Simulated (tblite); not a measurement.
# C4H8BOP: the cost of one run

The runs use tblite 0.8.0 and PySCF 2.14.0, with density-fitted response routines of our own; the level of theory stands in each step. All values are computed, except where a source is named. Atoms are numbered from 0 throughout.

### Step 1. Starting geometry

15 atoms, charge 0, multiplicity 1; geometry from: force field or distance geometry start.

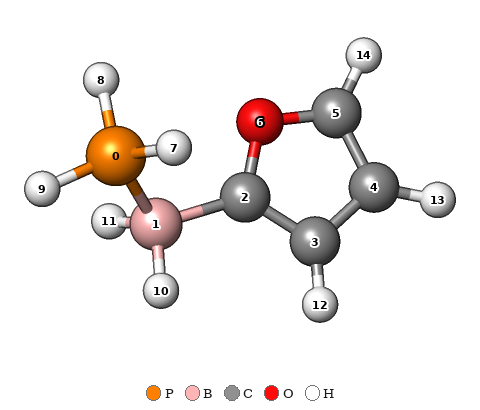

The starting geometry (phosphorus orange, boron pink, carbon grey, oxygen red, hydrogen white), atoms numbered.

### Step 2. Optimising the geometry with GFN2-xTB

The job: settings as JSON, then the geometry in Å.

```
{"job": {"kind": "relax", "xc": "GFN2-xTB", "basis": "xTB"}, "charge": 0, "multiplicity": 1}
P     -2.387800     0.320500     0.332300
B     -1.102100    -0.866200    -0.412100
C      0.357700    -0.272600    -0.233800
C      1.458900    -0.826300     0.346200
C      2.448700     0.134200     0.222900
C      1.895900     1.217400    -0.443000
O      0.654100     0.932800    -0.691200
H     -2.018100     0.729300     1.654900
H     -2.433300     1.431700    -0.525600
H     -3.643900    -0.326100     0.339100
H     -1.169900    -1.861600     0.261800
H     -1.406900    -1.043700    -1.518700
H      1.488300    -1.794400     0.810500
H      3.476200     0.063800     0.554400
H      2.377800     2.169200    -0.719700
```

Launch:

```sh
OMP_NUM_THREADS=1 python probes_run.py task.json out
```

The driver reads the jobs from task.json and runs them one after another.

**Question.** How long does this first job take on 1 thread of Arm Neoverse N1, shared host?

About 1 s.
